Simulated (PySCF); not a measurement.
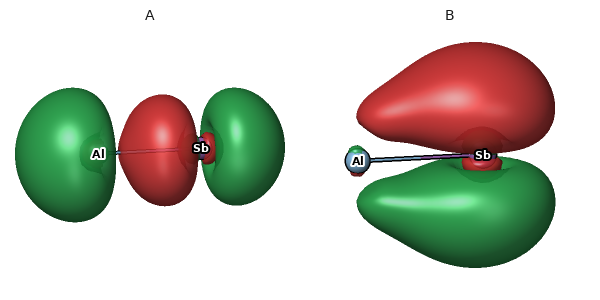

*AlSb (triplet). Two frontier α-spin orbitals, each drawn at the value that holds 80 % of its norm (green and red are the two phases), in no order; of a degenerate pair one member is drawn.*

Core potentials replace the inner electrons of Sb.

Level of theory: PBE0/cc-pVTZ(-PP), non-relativistic Hamiltonian with scalar-relativistic core potentials where named, at a bond length of 2.760 Å (PySCF).

### Name the orbitals and rank them from lowest to highest energy.

Orbital B: π, occupied in this spin, −6.38 eV; mainly on Sb (90 %).
Orbital A: σ, occupied in this spin, −5.48 eV; shared between the atoms (Al 50 %, Sb 50 %).
